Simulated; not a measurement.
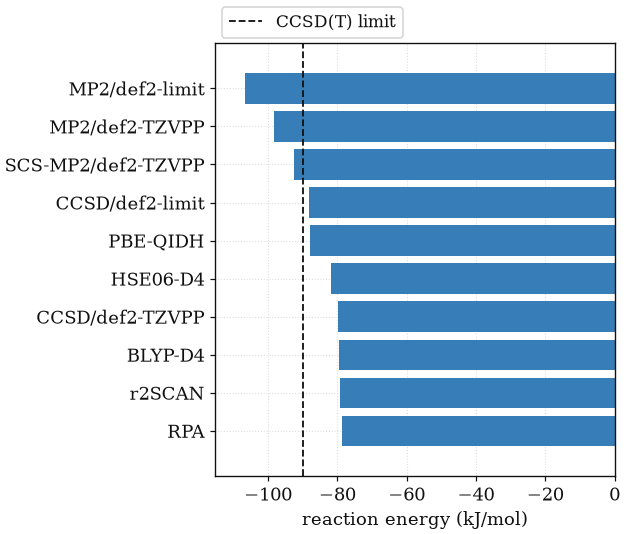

Electronic reaction energy of BSi₂H₇O (B[SiH](O)[SiH3]) + H₂Te ([TeH2]) → Si₂H₆TeO (O[SiH]([SiH3])[TeH]) + BH₃ (B) (SMILES in brackets) at several levels (functionals in def2-TZVPP unless a basis is named), isolated molecules at PBE0-D4 triple-zeta geometries, minima by their frequencies, no zero-point or thermal terms. The line is frozen-core CCSD(T) at the basis limit (MP2 extrapolated from triple and quadruple zeta, plus CCSD(T) less MP2 in a smaller set). PBE-QIDH and RPA hold a correlation term that converges slowly with the basis, so part of the distance to the limit is basis error. No dispersion term is added to PBE-QIDH and r2SCAN. The distance of MP2/def2-TZVPP, SCS-MP2/def2-TZVPP and CCSD/def2-TZVPP to the limit includes basis error. Core potentials past Kr. The limit lies 8.5 kJ/mol from CCSD(T)/def2-TZVPP, so the line itself is uncertain by a part of that.

Question: What do zero-point energy and temperature add?

Answer: Zero-point change 4.7 kJ/mol; at 298.15 K and 1 bar the CCSD(T) limit plus thermal terms gives an enthalpy of reaction of −84.4 and a free energy of −80.7 kJ/mol (harmonic PBE0-D4 modes, ideal gas).

Question: What range do the values span, the line included?

Answer: From −106.7 kJ/mol (MP2/def2-limit) to −78.7 kJ/mol (RPA).

Note: outer-core shells are correlated without core-valence functions, which makes the correlated values less sure; spin-orbit coupling is left out, and with Te it can shift these values.
